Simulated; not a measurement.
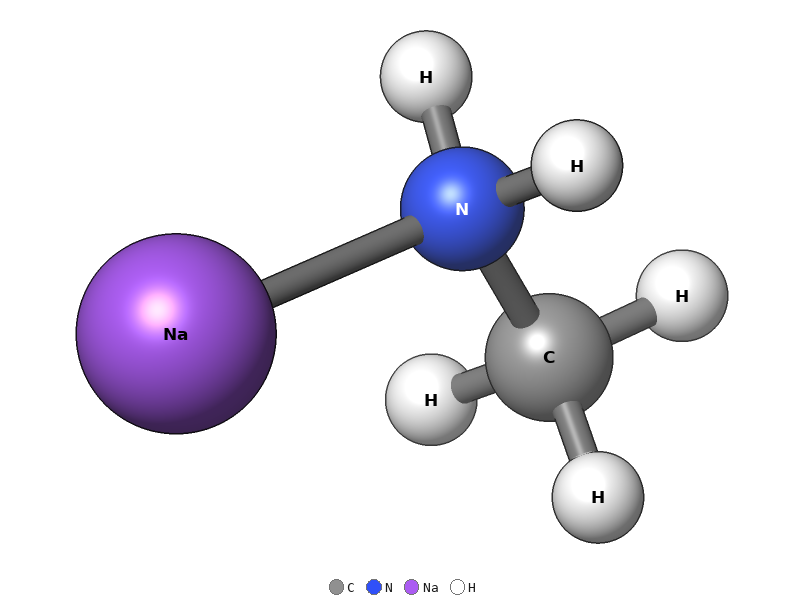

The species has charge +1 and is a spin singlet. Computed geometry: PBE0-D4/def2-TZVP optimisation. No frequency run is at hand to confirm it as a minimum. Level of theory: RKS r2SCAN-D4/def2-TZVPP.

What does the calculation give?

The species is CH5NNa(+).
- dispersion correction: −1.8 kJ/mol

The r2SCAN-D4/def2-TZVPP run behind this (8 atoms in its input) took 0.9 s (wall time) on 2 threads of AMD EPYC 9R45. The host was shared, and the program was a development build.
